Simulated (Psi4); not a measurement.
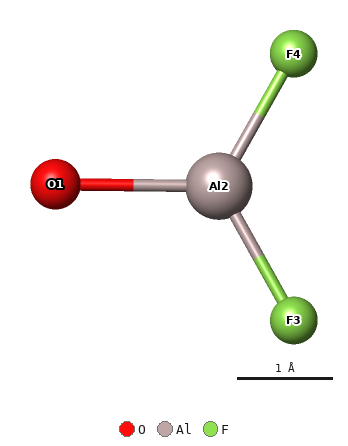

Fig. 1: The structure (ball-and-stick view, seen at a tilt; atoms are numbered from 1 in the order of the input). Sticks mark near contacts. Bond lengths as drawn: Al–F 1.63 Å and Al–O 1.72 Å.

# Polarizability calculation of AlOF$_{2}$

System: AlOF$_{2}$, multiplicity 2, SMILES [O][Al]([F])[F].
Method: mPW1K/pcSseg-1, UKS, sfX2C (Psi4 1.11).

The geometry comes from this level: PBE0-D4/def2-TZVP.

### Input file (alf2o.in)
```
memory 1.6 GB

molecule {
  0 2
  O
  Al 1 1.724837
  F 2 1.630587 1 118.95632
  F 2 1.630566 3 122.08996 1 179.9985
  no_reorient
  no_com
}

set globals {
  reference            uks
  scf_type             cd
  dft_radial_points    75
  dft_spherical_points 434
  relativistic         x2c
}

energy_value = properties("mpw1k/pcSseg-1", properties=['dipole_polarizabilities'])
```

Hardware: 1 thread of AMD EPYC (Zen 5), 16 GiB of memory available, shared host.

Launch command:
```bash
psi4 -n 1 alf2o.in alf2o.out
```

### What the program printed
```
Psi4 1.11 release

   => Loading Basis Set <=

    Name: PCSSEG-1
    Role: ORBITAL
    Keyword: BASIS

         ---------------------------------------------------------
                                   SCF
                              UKS Reference
                        1 Threads,   1525 MiB Core
         ---------------------------------------------------------

  ==> Geometry <==

    Molecular point group: c1
    Full point group: C1

    Geometry (in Angstrom), charge = 0, multiplicity = 2:

       Center              X                  Y                   Z               Mass
    ------------   -----------------  -----------------  -----------------  -----------------
         O            0.000008485475    -0.000004093414    -1.754550926271    15.994914619570
         AL           0.000008485475    -0.000004093414    -0.029713926271    26.981538530000
         F            0.000008485475    -1.426749867263     0.759722873843    18.998403162730
         F           -0.000027680540     1.426759127010     0.759647962784    18.998403162730

  Running in c1 symmetry.

  Rotational constants: A =      0.23679  B =      0.21795  C =      0.11349 [cm^-1]
  Rotational constants: A =   7098.80339  B =   6533.88672  C =   3402.32022 [MHz]
  Nuclear repulsion =  149.228779617644250

  Charge       = 0
  Multiplicity = 2
  Electrons    = 39
  Nalpha       = 20
  Nbeta        = 19

  ==> Algorithm <==

  SCF Algorithm Type is CD.
  DIIS enabled.
  MOM disabled.
  Fractional occupation disabled.
  Guess Type is SAD.
  Energy threshold   = 1.00e-06
  Density threshold  = 1.00e-06
  Integral threshold = 1.00e-12

  ==> Primary Basis <==

  Basis Set: PCSSEG-1
    Blend: PCSSEG-1
    Number of shells: 31
    Number of basis functions: 75
    Number of Cartesian functions: 79
    Spherical Harmonics?: true
    Max angular momentum: 2

  ==> DFT Potential <==

   => LibXC <=

    Version 7.1.2

   => Composite Functional: MPW1K <=

    mPW1K Hyb-GGA Exchange-Correlation Functional

    Deriv               =              1
    GGA                 =           TRUE
    Meta                =          FALSE

    Exchange Hybrid     =           TRUE
    MP2 Hybrid          =          FALSE

   => Exchange Functionals <=

    0.5720   mPW91 of Adamo & Barone

   => Exact (HF) Exchange <=

    0.4280               HF

   => Correlation Functionals <=

   => LibXC Density Thresholds  <==

    XC_HYB_GGA_XC_MPW1K:  1.00E-15

   => Molecular Quadrature <=

    Radial Scheme          =       TREUTLER
    Pruning Scheme         =           NONE
    Nuclear Scheme         =       TREUTLER

    Blocking Scheme        =         OCTREE
    BS radius alpha        =              1
    Pruning alpha          =              1
    Radial Points          =             75
    Spherical Points       =            434
    Total Points           =         125471
    Total Blocks           =           1014
    Max Points             =            256
    Max Functions          =             70
    Weights Tolerance      =       1.00E-15

   => Loading Basis Set <=

    Name: (PCSSEG-1 AUX)
    Role: DECON
    Keyword: BASIS_RELATIVISTIC

  ==> Integral Setup <==

  ==> CDJK: Cholesky-decomposed J/K Matrices <==

    J tasked:                     Yes
    K tasked:                     Yes
    wK tasked:                     No
    Integrals threads:              1
    Memory [MiB]:                 951
    Algorithm:                   Core
    Integral Cache:              NONE
    Schwarz Cutoff:             1E-12
    Cholesky tolerance:      1.00E-04
    No. Cholesky vectors:         362

  Cached 100.0% of DFT collocation blocks in 0.188 [GiB].

 OEINTS: Using relativistic (X2C) overlap, kinetic, and potential integrals.
         ------------------------------------------------------------
         Spin-Free X2C Integrals at the One-Electron Level (SFX2C-1e)
         ------------------------------------------------------------

  ==> X2C Options <==

    Computational Basis: PCSSEG-1
    X2C Basis: (PCSSEG-1 AUX)
    The X2C Hamiltonian will be computed in the X2C Basis

    Comparing only 75 out of 128 elements of H_Dirac

    The 1-norm of |H_X2C - H_Dirac| is: 12.096187432251

    WARNING: The X2C and Dirac Hamiltonians have substatially different eigenvalues!
             This is probably caused by the recontraction of the basis set.

  Minimum eigenvalue in the overlap matrix is 2.9361651512E-02.
  Reciprocal condition number of the overlap matrix is 9.2195527441E-03.
    Using symmetric orthogonalization.

  ==> Pre-Iterations <==

  SCF Guess: Superposition of Atomic Densities via on-the-fly atomic UHF (no occupation information).

   -------------------------
    Irrep   Nso     Nmo
   -------------------------
     A         75      75
   -------------------------
    Total      75      75
   -------------------------

  ==> Iterations <==

                        Total Energy        Delta E     RMS |[F,P]|

   @UKS iter SAD:  -516.73169601159373   -5.16732e+02   0.00000e+00
   @UKS iter   1:  -517.77916068397997   -1.04746e+00   9.46826e-03 DIIS/ADIIS
   @UKS iter   2:  -517.73186852367485    4.72922e-02   1.11271e-02 DIIS/ADIIS
   @UKS iter   3:  -517.93536918069276   -2.03501e-01   6.15513e-04 DIIS/ADIIS
   @UKS iter   4:  -517.93587006976793   -5.00889e-04   2.43996e-04 DIIS/ADIIS
   @UKS iter   5:  -517.93599138389357   -1.21314e-04   9.40364e-05 DIIS
   @UKS iter   6:  -517.93601529777868   -2.39139e-05   1.60983e-05 DIIS
   @UKS iter   7:  -517.93601758727493   -2.28950e-06   4.81501e-06 DIIS
   @UKS iter   8:  -517.93601779132018   -2.04045e-07   1.31569e-06 DIIS
   @UKS iter   9:  -517.93601780357938   -1.22592e-08   2.64080e-07 DIIS
  Energy and wave function converged.

  ==> Post-Iterations <==

   Electrons on quadrature grid:
      Nalpha   =   20.0000051154 ; deviation = 5.115e-06
      Nbeta    =   19.0000052366 ; deviation = 5.237e-06
      Ntotal   =   39.0000103521 ; deviation = 1.035e-05

   @Spin Contamination Metric:   2.961462977E-03
   @S^2 Expected:                7.500000000E-01
   @S^2 Observed:                7.529614630E-01
   @S   Expected:                5.000000000E-01
   @S   Observed:                5.000000000E-01

    Orbital Energies [Eh]
    ---------------------

    Alpha Occupied:

       1A    -56.940819     2A    -25.163513     3A    -25.163508
       4A    -19.631041     5A     -4.459700     6A     -2.929337
       7A     -2.926043     8A     -2.924628     9A     -1.316970
      10A     -1.309047    11A     -1.117120    12A     -0.582547
      13A     -0.550259    14A     -0.526077    15A     -0.521818
      16A     -0.518445    17A     -0.508158    18A     -0.492042
      19A     -0.477208    20A     -0.439033

    Alpha Virtual:

      21A     -0.029617    22A      0.012062    23A      0.094357
      24A      0.094581    25A      0.216738    26A      0.221517
      27A      0.342219    28A      0.350528    29A      0.605997
      30A      0.623015    31A      0.756024    32A      0.792831
      33A      0.817726    34A      0.872262    35A      0.959964
      36A      0.974633    37A      1.076654    38A      1.097313
      39A      1.129742    40A      1.135501    41A      1.143840
      42A      1.146692    43A      1.543624    44A      1.947840
      45A      2.018224    46A      2.166978    47A      2.168280
      48A      2.185368    49A      2.196273    50A      2.264295
      51A      2.304955    52A      2.358903    53A      2.511925
      54A      2.515315    55A      2.521422    56A      2.522768
      57A      2.619058    58A      2.620107    59A      2.671021
      60A      2.720421    61A      2.820472    62A      3.152775
      63A      3.300794    64A      5.501768    65A      5.554706
      66A      5.637047    67A      7.081838    68A      7.117685
      69A      7.136462    70A      7.137717    71A      7.189403
      72A      7.199075    73A     11.922218    74A     12.048329
      75A     12.071108

    Beta Occupied:

       1A    -56.941009     2A    -25.163301     3A    -25.163296
       4A    -19.602304     5A     -4.459989     6A     -2.929667
       7A     -2.925994     8A     -2.925047     9A     -1.316401
      10A     -1.308515    11A     -1.019239    12A     -0.580825
      13A     -0.545789    14A     -0.522914    15A     -0.521576
      16A     -0.508087    17A     -0.500907    18A     -0.450534
      19A     -0.409354

    Beta Virtual:

      20A     -0.136344    21A     -0.026147    22A      0.013347
      23A      0.099148    24A      0.113301    25A      0.215675
      26A      0.223610    27A      0.354110    28A      0.358490
      29A      0.608120    30A      0.622827    31A      0.762129
      32A      0.828181    33A      0.872703    34A      0.885255
      35A      0.984922    36A      0.986489    37A      1.076751
      38A      1.099709    39A      1.133043    40A      1.135843
      41A      1.144595    42A      1.149554    43A      1.581455
      44A      1.948686    45A      2.019370    46A      2.168616
      47A      2.180766    48A      2.229031    49A      2.277752
      50A      2.311031    51A      2.355227    52A      2.368624
      53A      2.512179    54A      2.517143    55A      2.522035
      56A      2.523443    57A      2.620256    58A      2.633144
      59A      2.671644    60A      2.727184    61A      2.841019
      62A      3.158027    63A      3.301894    64A      5.577445
      65A      5.626898    66A      5.659191    67A      7.081932
      68A      7.118492    69A      7.136563    70A      7.138351
      71A      7.189779    72A      7.199316    73A     11.921883
      74A     12.048074    75A     12.071172

    Final Occupation by Irrep:
              A
    DOCC [    19 ]
    SOCC [     1 ]
    NA   [    20 ]
    NB   [    19 ]

  @UKS Final Energy:  -517.93601780357938

   => Energetics <=

    Nuclear Repulsion Energy =            149.2287796176442498
    One-Electron Energy =               -1017.9110712416303386
    Two-Electron Energy =                 379.0228120338662166
    DFT Exchange-Correlation Energy =     -28.2765382134595278
    Empirical Dispersion Energy =           0.0000000000000000
    VV10 Nonlocal Energy =                  0.0000000000000000
    Total Energy =                       -517.9360178035793751

  UHF NO Occupations:
  HONO-2 :   18  A 1.9995612
  HONO-1 :   19  A 1.9992447
  HONO-0 :   20  A 1.0000000
  LUNO+0 :   21  A 0.0007553
  LUNO+1 :   22  A 0.0004388
  LUNO+2 :   23  A 0.0002624
  LUNO+3 :   24  A 0.0000234

Computation Completed

Properties will be evaluated at   0.000000,   0.000000,   0.000000 [a0]

Properties computed using the MPW1K density matrix

 Multipole Moments:

 ------------------------------------------------------------------------------------
     Multipole            Electronic (a.u.)      Nuclear  (a.u.)        Total (a.u.)
 ------------------------------------------------------------------------------------

 L = 1.  Multiply by 2.5417464519 to convert [e a0] to [Debye]
 Dipole X            :          0.0000289            0.0000103            0.0000392
 Dipole Y            :         -0.0000090           -0.0000050           -0.0000139
 Dipole Z            :          1.4779572           -1.4141783            0.0637789
 Magnitude           :                                                    0.0637789

 ------------------------------------------------------------------------------------

         ---------------------------------------------------------
                       CPSCF Linear Response Solver
         ---------------------------------------------------------

   ==> Requested Responses <==

    Dipole polarizabilities

   ==> Coupled-Perturbed UKS Solver <==

    Maxiter             =         100
    Convergence         =   1.000E-06
    Number of equations =           6
   -----------------------------------------------------
     Iter   Residual RMS      Max RMS  Remain  Time [s]
   -----------------------------------------------------
    Guess      2.214e+00    2.246e+00       3         1
        1      9.177e-01    1.146e+00       3         2
        2      1.966e-01    2.711e-01       3         3
        3      4.321e-02    6.631e-02       3         3
        4      1.413e-02    2.322e-02       3         4
        5      4.032e-03    5.794e-03       3         5
        6      2.738e-03    6.244e-03       3         6
        7      1.034e-03    2.592e-03       3         6
        8      1.397e-04    3.057e-04       3         7
        9      5.475e-05    1.377e-04       3         8
       10      1.062e-05    2.468e-05       3         9
       11      4.692e-06    6.824e-06       3        10
       12      3.115e-06    5.086e-06       2        10
       13      9.432e-07    1.082e-06       1        11
       14      7.476e-07    4.952e-07       0        11
   -----------------------------------------------------

    Solver has converged.

   ==> Response Properties <==

    => Dipole polarizabilities <=

              X          Y          Z
    ----- ---------- ---------- ----------
      X     13.26511   -0.00003   -0.00000
      Y     -0.00003   15.88612   -0.00019
      Z     -0.00000   -0.00019   18.99051

	total time  =         14 seconds =       0.23 minutes

    Psi4 run time: 0:00:13.85
```

### Key numbers

| quantity | value |
| --- | --- |
| outcome | converged |
| total energy | −517.936018 hartree |
| basis functions | 75 |
| ⟨S²⟩ | 0.753 |
| dipole moment | 0.16 D |
| wall time | 15 s |
| peak memory | 0.42 GiB |

### Remarks

Settings noted for this run: grid set to [75, 434].
